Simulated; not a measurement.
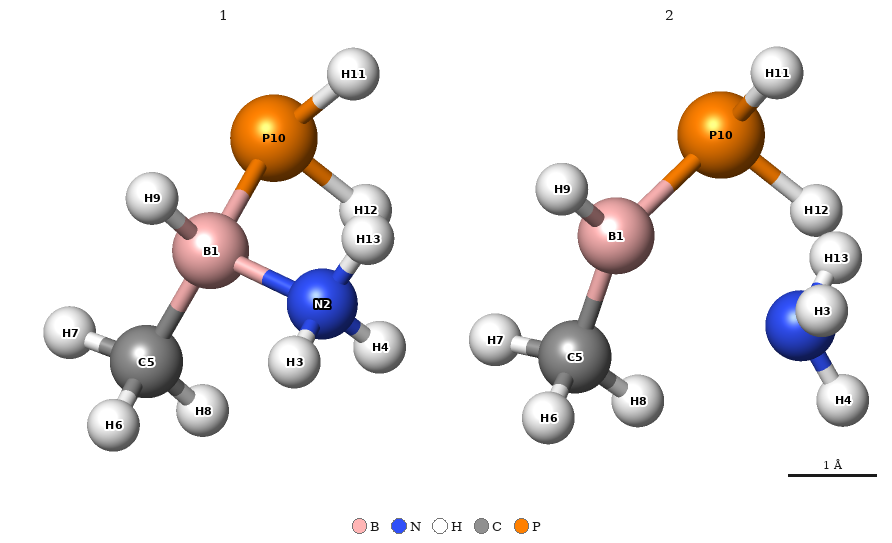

Two geometries of CH9BNP, drawn at one scale. One is the start of a relaxation, the other its converged end. The picture is a ball-and-stick view, seen from a free direction.

All numbers below come from an electronic-structure code, RKS r2SCAN-D4/6-31G*. Settings: no spin polarisation; force threshold 0.03 eV/Å; at most 50 steps.

Which one is relaxed?

Structure 1 is the relaxed one. The run was meant to prepare an end point of a later path (reaction) calculation, from a guessed geometry; whether the relaxed structure still is that end point isn't judged here. After 13 accepted moves (15 points after the start) the energy has fallen by 96.4 kJ/mol. The largest force component goes from 0.85 to 0.023 eV/Å. The line search rejected the trial steps at points 5, 10 of the run, counted from 0. The forces were under the threshold at step 13 (counted from 0), but the run went on from there. H3 moves most after the best rigid fit: 1.21 Å. By element the largest moves are H 1.21 Å, B 0.57 Å, N 0.51 Å, C 0.29 Å, P 0.09 Å. Near-neighbour distances that change, for instance: B1–N2 2.738 → 1.660 Å, B1–P10 1.911 → 1.981 Å, B1–C5 1.568 → 1.610 Å, N2–H13 1.036 → 1.022 Å. New bonds form, among them: B1–N2 (2.74 → 1.66 Å). Bond angles that change, for instance: C5–B1–P10 122.2° → 113.1°, C5–B1–H9 120.5° → 114.8°, H9–B1–P10 114.9° → 109.7°. The run took 25 s on 2 threads of Intel(R) Xeon(R) 6975P-C (Granite Rapids), on a shared host, peak memory 0.19 GiB.

Limits of the set-up: the start holds two separate molecules, 2.2 Å apart at their closest, whose relative position is a soft coordinate.
